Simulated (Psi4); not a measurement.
**NClO (nitrosyl chloride): a chain of runs**

We compute a geometry optimisation (singlet NClO, MP2/6-31G**), then the energy (doublet NClO+, UMP2/6-31G**), then a structure relaxation (doublet NClO+, UMP2/6-31G**), then a structure relaxation (doublet NClO+, UMP2/6-31G**), then a structure relaxation (doublet NClO+, UMP2/6-31G**), then a structure relaxation (doublet NClO+, UMP2/6-31G**) of ClNO. 

The calculation is run with Psi4 1.11.

### 1 The molecule

NClO has 3 atoms, charge 0, and is taken as a singlet. SMILES: `O=NCl`. The shape is that of a PBE0-D4/def2-TZVP optimisation. The run starts from this shape.

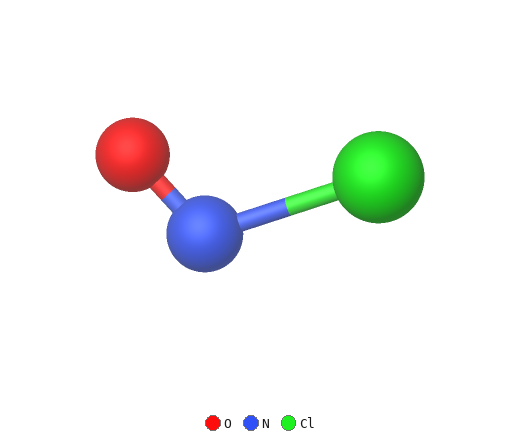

The structure, seen from a chosen angle (oxygen red, nitrogen blue, chlorine green).

### 2 A structure relaxation at MP2/6-31G(d,p) (density fitting, density fitting for correlation, Cartesian functions) (run 1)

clno.xyz reads:

```xyz
3
ClNO
O      1.000080    -0.338330     0.513880
N      0.052050    -0.599550    -0.035840
Cl    -1.052130     0.937900    -0.478040
```

run.py reads:

```python
import psi4

psi4.set_memory(1600000000)
psi4.set_num_threads(1)
psi4.core.set_output_file('output.dat', False)

with open('clno.xyz') as f:
    atoms = ''.join(f.readlines()[2:])
molecule = psi4.geometry('0 1\n' + atoms + '')

psi4.set_options({
    'basis': '6-31G**',
    'reference': 'rhf',
    'freeze_core': 'true',
})

e_tot, wfn = psi4.optimize("mp2", return_wfn=True)
print(f'mp2 energy: {e_tot:.10f} Eh')
molecule.save_xyz_file('final.xyz', False)
```

On the command line:

```
$ python run.py
```

output.dat:

```text
[...]
  Running in cs symmetry.
[...]
  Nuclear repulsion =   86.249462462367376
[...]
  Multiplicity = 1
[...]
  Nalpha       = 16
  Nbeta        = 16
[...]
    Number of basis functions: 49
[...]
   @DF-RHF iter   1:  -588.60241481775893   -5.96398e-01   1.02765e-02 DIIS/ADIIS
[...]
   @DF-RHF iter  13:  -588.67033119998405    5.68434e-13   2.58329e-11 DIIS
[...]
    Orbital Energies [Eh]
    ---------------------
    Doubly Occupied:
       1Ap  -104.818635     2Ap   -20.786076     3Ap   -15.882831
       4Ap   -10.550727     5Ap    -8.019537     1App   -8.016397
       6Ap    -8.016231     7Ap    -1.681440     8Ap    -1.095874
       9Ap    -0.977409    10Ap    -0.770585    11Ap    -0.765720
       2App   -0.724737    12Ap    -0.453141     3App   -0.452998
      13Ap    -0.429745
[...]
  @DF-RHF Final Energy:  -588.67033119998405
   => Energetics <=
    Nuclear Repulsion Energy =             83.0707390604732723
    One-Electron Energy =                -976.5979758344283255
    Two-Electron Energy =                 304.8569055739711189
    Total Energy =                       -588.6703311999840480
[...]
 Multipole Moments:
 ------------------------------------------------------------------------------------
     Multipole            Electronic (a.u.)      Nuclear  (a.u.)        Total (a.u.)
 ------------------------------------------------------------------------------------
 L = 1.  Multiply by 2.5417464519 to convert [e a0] to [Debye]
 Dipole X            :         -0.1414473            0.7841550            0.6427077
 Dipole Y            :         -0.0629455           -0.6203208           -0.6832663
 Dipole Z            :          0.0000000            0.0000000            0.0000000
 Magnitude           :                                                    0.9380437
[...]
  -Total Gradient:
     Atom            X                  Y                   Z
    ------   -----------------  -----------------  -----------------
       1       -0.000011510423    -0.000012147778     0.000000000000
       2        0.000002967136     0.000031701965     0.000000000000
       3        0.000008543295    -0.000019554183     0.000000000000
[...]
    Final optimized geometry and variables:
    Molecular point group: cs
    Full point group: Cs
    Geometry (in Angstrom), charge = 0, multiplicity = 1:
    O            1.515231805149    -0.662539085768     0.000000000000
    N            0.391589507555    -0.934120889691     0.000000000000
    CL          -0.849883765880     0.677111722015     0.000000000000
[...]
```

On the terminal:

```text
Some dependencies such as QCElemental have not yet finished migration to pydantic v2. If issues are encountered please downgrade pydantic or upgrade QCElemental as appropriate
Optimizer: Optimization complete!
mp2 energy: -589.1673635901 Eh
```

Wall time 11 s (1 thread of Intel Xeon Platinum 8259CL at 2.50GHz (Skylake/Cascade Lake), shared host); peak memory 0.22 GiB.

The path in brief:

| step | energy from the first frame kept (eV) | largest force (eV/Å) |
| --- | --- | --- |
| 0 | 0.0000 | 3.8413 |
| 1 | -0.0873 | 0.5977 |
| 2 | -0.0932 | 0.1342 |
| 3 | -0.0937 | 0.1140 |
| 4 | -0.0940 | 0.0160 |
| 5 | -0.0940 | 0.0016 |

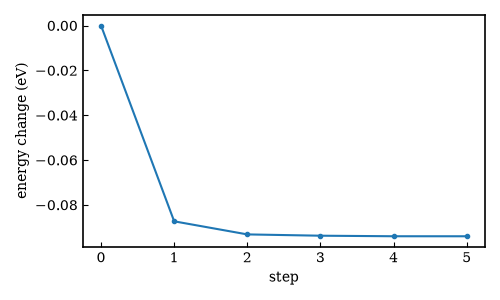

Energy along the run.

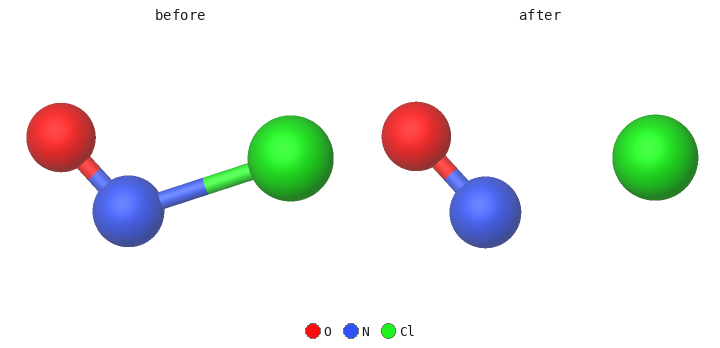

Before and after, at one scale.

After the run. Bond lengths: O1–N2 1.156 Å, N2–Cl3 2.034 Å. Angles: O1–N2–Cl3 114.0°.

### 3 The doublet cation: a single-point energy at UMP2/6-31G(d,p) (density fitting, density fitting for correlation, Cartesian functions) (run 2)

clno.inp reads:

```
memory 1600 MB

molecule {
  1 2
  O      1.048630    -0.367312     0.537477
  N      0.076451    -0.637696    -0.026516
  Cl    -1.084108     0.966432    -0.492567
  units angstrom
  symmetry c1
}

set basis 6-31G**
set reference uhf
set freeze_core true

E, wfn = energy('mp2', return_wfn=True)
print_variables()
```

On the command line:

```
$ psi4 clno.inp clno.out -n 1
```

clno.out:

```text
[...]
  Running in c1 symmetry.
[...]
  Nuclear repulsion =   83.070747334015579
[...]
  Multiplicity = 2
[...]
  Nalpha       = 16
  Nbeta        = 15
[...]
    Number of basis functions: 49
[...]
   @DF-UHF iter   1:  -588.06924216594825   -2.39505e-01   1.18329e-02 DIIS/ADIIS
[...]
   @DF-UHF iter  30:  -588.29677954730573   -5.68434e-13   8.31924e-09 DIIS
[...]
   @S^2 Observed:                1.133320812E+00
[...]
    Orbital Energies [Eh]
    ---------------------
    Alpha Occupied:
       1A   -105.147055     2A    -21.190681     3A    -16.180082
       4A    -10.878191     5A     -8.362987     6A     -8.339391
       7A     -8.338763     8A     -2.047787     9A     -1.428303
      10A     -1.318095    11A     -1.150556    12A     -1.114272
      13A     -1.088947    14A     -0.800921    15A     -0.755622
      16A     -0.754039
    Alpha Virtual:
      17A     -0.260492    18A     -0.241377    19A      0.165694
      20A      0.274272    21A      0.332205    22A      0.384593
      23A      0.388619    24A      0.531578    25A      0.552510
[...]
  @DF-UHF Final Energy:  -588.29677954730573
   => Energetics <=
    Nuclear Repulsion Energy =             83.0707473340155786
    One-Electron Energy =                -966.2755029438714018
    Two-Electron Energy =                 294.9079760625500626
    Total Energy =                       -588.2967795473057322
  UHF NO Occupations:
  HONO-2 :   14  A 1.9055508
  HONO-1 :   15  A 1.8990576
  HONO-0 :   16  A 1.0000000
  LUNO+0 :   17  A 0.1009424
  LUNO+1 :   18  A 0.0944492
[...]
 Multipole Moments:
 ------------------------------------------------------------------------------------
     Multipole            Electronic (a.u.)      Nuclear  (a.u.)        Total (a.u.)
 ------------------------------------------------------------------------------------
 L = 1.  Multiply by 2.5417464519 to convert [e a0] to [Debye]
 Dipole X            :          0.0456750            0.7841549            0.8298299
 Dipole Y            :         -0.0445158           -0.6203210           -0.6648368
 Dipole Z            :         -0.0000000           -0.0000000           -0.0000000
 Magnitude           :                                                    1.0633088
[...]
```

Run time: 3.6 s. Hardware: 1 thread of Intel Xeon Platinum 8259CL at 2.50GHz (Skylake/Cascade Lake), shared host; peak memory 0.19 GiB.

### 4 The doublet cation: a geometry optimisation at UMP2/6-31G(d,p) (density fitting, density fitting for correlation, Cartesian functions) (run 3)

clno.dat reads:

```
memory 1600 mb

molecule geom {
  1 2
  O      1.048630    -0.367312     0.537477
  N      0.076451    -0.637696    -0.026516
  Cl    -1.084108     0.966432    -0.492567
  symmetry c1
}

set globals {
  basis 6-31G**
  reference uhf
  freeze_core true
}

E, wfn = opt("mp2", return_wfn=True)
print_variables()
```

On the command line:

```
$ psi4 -n 1 clno.dat clno.out
```

clno.out:

```text
Psi4 1.11 release

gradient() will perform analytic gradient computation.
    For method 'MP2', SCF Algorithm Type (re)set to DISK_DF.

   => Loading Basis Set <=

    Name: 6-31G**
    Role: ORBITAL
    Keyword: BASIS

         ---------------------------------------------------------
                                   SCF
                              UHF Reference
                        1 Threads,   1525 MiB Core
         ---------------------------------------------------------

  ==> Geometry <==

    Molecular point group: c1
    Full point group: Cs

    Geometry (in Angstrom), charge = 1, multiplicity = 2:

[... 95 lines left out ...]
   @DF-UHF iter   6:  -588.29011164652525   -1.90495e-03   3.37745e-04 DIIS/ADIIS
[... 12 lines left out ...]
   @DF-UHF iter  19:  -588.29677376793097   -4.64781e-07   4.47575e-06 DIIS
[... 12 lines left out ...]
   @DF-UHF iter  32:  -588.29677954730562   -3.41061e-13   1.23532e-09 DIIS
[... 53 lines left out ...]
    Final Occupation by Irrep:
[... 112 lines left out ...]
  MBIS_D_CONVERGENCE            => (empty)
[... 166 lines left out ...]
  DIE_IF_NOT_CONVERGED          => (empty)
[... 138 lines left out ...]
	DF-SCS(N)-MP2 Total Energy (a.u.)  :  -588.55261549093677
[... 162 lines left out ...]
   @DF-UHF iter   6:  -588.34547175870614   -8.94370e-07   6.62834e-06 DIIS
[... 13 lines left out ...]
   @DF-UHF iter 100:  -588.34544774513051    6.33481e-06   1.01447e-05 DIIS
[... 1 line left out ...]
PsiException: Could not converge SCF iterations in 100 iterations.

  Failed to converge.

psi4.driver.p4util.exceptions.SCFConvergenceError: Could not converge SCF iterations in 100 iterations.

Printing out the relevant lines from the Psithon --> Python processed input file:
    ""","geom")
    core.IO.set_default_namespace("geom")
    core.set_global_option("BASIS", "6-31G**")
    core.set_global_option("REFERENCE", "uhf")
    core.set_global_option("FREEZE_CORE", "true")
--> E, wfn = opt("mp2", return_wfn=True)
    print_variables()

!-------------------------------------------------------!
!                                                       !
!  Could not converge SCF iterations in 100 iterations. !
!                                                       !
!-------------------------------------------------------!

    Psi4 run time: 0:00:25.11

[set-up sections that repeat, and orbital energies of the middle runs, are left out above]
```

Wall time 27 s (1 thread of Intel Xeon Platinum 8259CL at 2.50GHz (Skylake/Cascade Lake), shared host); peak memory 0.64 GiB.

No converged result was reached.

### 5 The doublet cation: a geometry optimisation at UMP2/6-31G(d,p) (density fitting, Cartesian functions) (run 4)

Changes to clno.dat since step 4:

```diff
@@ -14,2 +14,5 @@
   freeze_core true
+  soscf true
+  soscf_start_convergence 0.001
+  maxiter 100
 }
```

On the command line:

```
$ psi4 -n 1 clno.dat clno.out
```

clno.out:

```text
Psi4 1.11 release

gradient() will perform analytic gradient computation.
    For method 'MP2', SCF Algorithm Type (re)set to DISK_DF.

   => Loading Basis Set <=

    Name: 6-31G**
    Role: ORBITAL
    Keyword: BASIS

         ---------------------------------------------------------
                                   SCF
                              UHF Reference
                        1 Threads,   1525 MiB Core
         ---------------------------------------------------------

  ==> Geometry <==

    Molecular point group: c1
    Full point group: Cs

    Geometry (in Angstrom), charge = 1, multiplicity = 2:

[... 91 lines left out ...]
   @DF-UHF iter   2:  -588.17034604709534   -1.01104e-01   9.90807e-03 DIIS/ADIIS
[... 6 lines left out ...]
   @DF-UHF iter   9:  -588.29033667814451   -5.69644e-02   3.30460e-04 DIIS/ADIIS
[... 6 lines left out ...]
   @DF-UHF iter  14:  -586.90296052274982    1.38916e+00   1.91977e-02 DIIS/ADIIS
[... 6 lines left out ...]
   @DF-UHF iter  20:  -586.85804738053719    1.43482e+00   1.93911e-02 SOSCF, nmicro=5
[... 6 lines left out ...]
   @DF-UHF iter  27:  -588.29320062022055   -4.61703e-04   2.41113e-04 SOSCF, nmicro=5
[... 6 lines left out ...]
   @DF-UHF iter  33:  -588.29427009230267   -7.61763e-03   2.39438e-04 DIIS/ADIIS
[... 7 lines left out ...]
   @DF-UHF iter  93:  -588.29677954730801   -2.27374e-13   3.73324e-09 SOSCF, nmicro=5
[... 6 lines left out ...]
   @DF-UHF iter 100:  -588.29677954730835   -3.41061e-13   9.68946e-10 SOSCF, nmicro=5
[... 1 line left out ...]
PsiException: Could not converge SCF iterations in 100 iterations.

  Failed to converge.

psi4.driver.p4util.exceptions.SCFConvergenceError: Could not converge SCF iterations in 100 iterations.

Printing out the relevant lines from the Psithon --> Python processed input file:
    core.set_global_option("REFERENCE", "uhf")
    core.set_global_option("FREEZE_CORE", "true")
    core.set_global_option("SOSCF", "true")
    core.set_global_option("SOSCF_START_CONVERGENCE", 0.001)
    core.set_global_option("MAXITER", 100)
--> E, wfn = opt("mp2", return_wfn=True)
    print_variables()

!-------------------------------------------------------!
!                                                       !
!  Could not converge SCF iterations in 100 iterations. !
!                                                       !
!-------------------------------------------------------!

    Psi4 run time: 0:00:12.07
```

It took 14 s on 1 thread of Intel Xeon Platinum 8259CL at 2.50GHz (Skylake/Cascade Lake), shared host; peak memory 0.21 GiB.

No converged result was reached.

### 6 The doublet cation: a geometry optimisation at UMP2/6-31G(d,p) (density fitting, Cartesian functions) (run 5)

Changes to clno.dat since step 5:

```diff
@@ -14,5 +14,6 @@
   freeze_core true
-  soscf true
-  soscf_start_convergence 0.001
-  maxiter 100
+  maxiter 150
+  damping_percentage 30
+  guess sap
+  d_convergence 1e-06
 }
```

On the command line:

```
$ psi4 -n 1 clno.dat clno.out
```

clno.out:

```text
Psi4 1.11 release

gradient() will perform analytic gradient computation.
    For method 'MP2', SCF Algorithm Type (re)set to DISK_DF.

   => Loading Basis Set <=

    Name: 6-31G**
    Role: ORBITAL
    Keyword: BASIS

         ---------------------------------------------------------
                                   SCF
                              UHF Reference
                        1 Threads,   1525 MiB Core
         ---------------------------------------------------------

  ==> Geometry <==

    Molecular point group: c1
    Full point group: Cs

    Geometry (in Angstrom), charge = 1, multiplicity = 2:

[... 92 lines left out ...]
    Weights Tolerance      =       1.00E-15
[... 14 lines left out ...]
   @DF-UHF iter   2:  -584.89398365243960    1.35188e+00   5.11428e-02 ADIIS/DIIS/DAMP=30%
[... 2 lines left out ...]
   @DF-UHF iter   5:  -588.23555787650287   -1.80875e-01   4.77038e-03 ADIIS/DIIS/DAMP=30%
[... 2 lines left out ...]
   @DF-UHF iter   8:  -588.29137635203551   -2.31318e-03   4.49347e-04 ADIIS/DIIS/DAMP=30%
[... 3 lines left out ...]
   @DF-UHF iter 141:  -588.29298415105245   -2.26711e-06   1.48007e-04 ADIIS/DIIS/DAMP=30%
[... 2 lines left out ...]
   @DF-UHF iter 144:  -588.29268921037215    3.53138e-04   2.09358e-04 ADIIS/DIIS/DAMP=30%
[... 2 lines left out ...]
   @DF-UHF iter 147:  -588.29326818742254   -5.44369e-04   1.84143e-04 ADIIS/DIIS/DAMP=30%
[... 2 lines left out ...]
   @DF-UHF iter 150:  -588.25732185123206    3.37809e-02   6.74639e-04 ADIIS/DIIS/DAMP=30%
[... 1 line left out ...]
PsiException: Could not converge SCF iterations in 150 iterations.

  Failed to converge.

psi4.driver.p4util.exceptions.SCFConvergenceError: Could not converge SCF iterations in 150 iterations.

Printing out the relevant lines from the Psithon --> Python processed input file:
    core.set_global_option("FREEZE_CORE", "true")
    core.set_global_option("MAXITER", 150)
    core.set_global_option("DAMPING_PERCENTAGE", 30)
    core.set_global_option("GUESS", "sap")
    core.set_global_option("D_CONVERGENCE", 1e-06)
--> E, wfn = opt("mp2", return_wfn=True)
    print_variables()

!-------------------------------------------------------!
!                                                       !
!  Could not converge SCF iterations in 150 iterations. !
!                                                       !
!-------------------------------------------------------!

    Psi4 run time: 0:00:05.50
```

Wall time 7.5 s (1 thread of Intel Xeon Platinum 8259CL at 2.50GHz (Skylake/Cascade Lake), shared host); peak memory 0.21 GiB.

No converged result was reached.

### 7 The doublet cation: a structure relaxation at UMP2/6-31G(d,p) (density fitting, Cartesian functions) (run 6)

Changes to clno.dat since step 6:

```diff
@@ -15,5 +15,5 @@
   maxiter 150
-  damping_percentage 30
   guess sap
   d_convergence 1e-06
+  orbital_optimizer_package ooo
 }
```

On the command line:

```
$ psi4 -n 1 clno.dat clno.out
```

clno.out:

```text
Psi4 1.11 release

gradient() will perform analytic gradient computation.
    For method 'MP2', SCF Algorithm Type (re)set to DISK_DF.

   => Loading Basis Set <=

    Name: 6-31G**
    Role: ORBITAL
    Keyword: BASIS

         ---------------------------------------------------------
                                   SCF
                              UHF Reference
                        1 Threads,   1525 MiB Core
         ---------------------------------------------------------

  ==> Geometry <==

    Molecular point group: c1
    Full point group: Cs

    Geometry (in Angstrom), charge = 1, multiplicity = 2:

[... 92 lines left out ...]
    Weights Tolerance      =       1.00E-15
[... 14 lines left out ...]
   @DF-UHF iter   2:  -586.24586335751121    0.00000e+00   5.11428e-02 EDIIS+DIIS
[... 2 lines left out ...]
   @DF-UHF iter   5:  -588.28838598405127   -4.91524e-02   1.39785e-03 EDIIS+DIIS
[... 2 lines left out ...]
   @DF-UHF iter   8:  -588.29493176837411   -2.02845e-04   1.14829e-04 ADIIS+DIIS
[... 3 lines left out ...]
   @DF-UHF iter 141:  -588.29605920813651    0.00000e+00   1.06328e-04 ADIIS+DIIS
[... 2 lines left out ...]
   @DF-UHF iter 144:  -588.29606579100027   -4.37113e-06   1.06226e-04 ADIIS+DIIS
[... 2 lines left out ...]
   @DF-UHF iter 147:  -588.29613809257955   -3.29106e-05   1.08084e-04 ADIIS+DIIS
[... 2 lines left out ...]
   @DF-UHF iter 150:  -588.29613809257955    0.00000e+00   1.08005e-04 ADIIS+DIIS
[... 1 line left out ...]
RuntimeError:
Fatal Error: SCF did not converge and FAIL_ON_MAXITER is set to true.

Printing out the relevant lines from the Psithon --> Python processed input file:
    core.set_global_option("FREEZE_CORE", "true")
    core.set_global_option("MAXITER", 150)
    core.set_global_option("GUESS", "sap")
    core.set_global_option("D_CONVERGENCE", 1e-06)
    core.set_global_option("ORBITAL_OPTIMIZER_PACKAGE", "ooo")
--> E, wfn = opt("mp2", return_wfn=True)
    print_variables()

!----------------------------------------------------------------------------------!
!                                                                                  !
! Fatal Error: SCF did not converge and FAIL_ON_MAXITER is set to true.            !
!                                                                                  !
!----------------------------------------------------------------------------------!

    Psi4 run time: 0:00:06.60
```

Wall time 8.4 s (1 thread of Intel Xeon Platinum 8259CL at 2.50GHz (Skylake/Cascade Lake), shared host); peak memory 0.18 GiB.

The run stopped without converging.

### 8 Results

| quantity | value |
| --- | --- |
| run 1, MP2/6-31G**: total energy at the end | -589.16736 Eh |
| run 1, MP2/6-31G**: correlation energy (7 core orbitals frozen) | -497.0 mEh |
| doublet cation, run 2: total energy | -588.72870 Eh |
| doublet cation, run 2: HOMO energy (Hartree–Fock orbitals) (highest over α and β) | -20.05 eV |
| doublet cation, run 2: LUMO energy (Hartree–Fock orbitals) (lowest over α and β) | -8.83 eV |
| doublet cation, run 2: correlation energy (7 core orbitals frozen) | -431.9 mEh |
| doublet cation, run 2: ⟨S²⟩ of the reference determinant | 1.133 |
| doublet cation, run 3 | no result (not converged) |
| doublet cation, run 4 | no result (not converged) |
| doublet cation, run 5 | no result (not converged) |
| doublet cation, run 6 | no result (not converged) |

In words: The optimisation (run 1, MP2/6-31G**) took 6 steps and changed the energy by -0.094 eV. ⟨S²⟩ (doublet cation, run 2) is 1.13 where a pure doublet has 0.75: the reference is spin-contaminated. 4 of the 6 runs did not end normally.
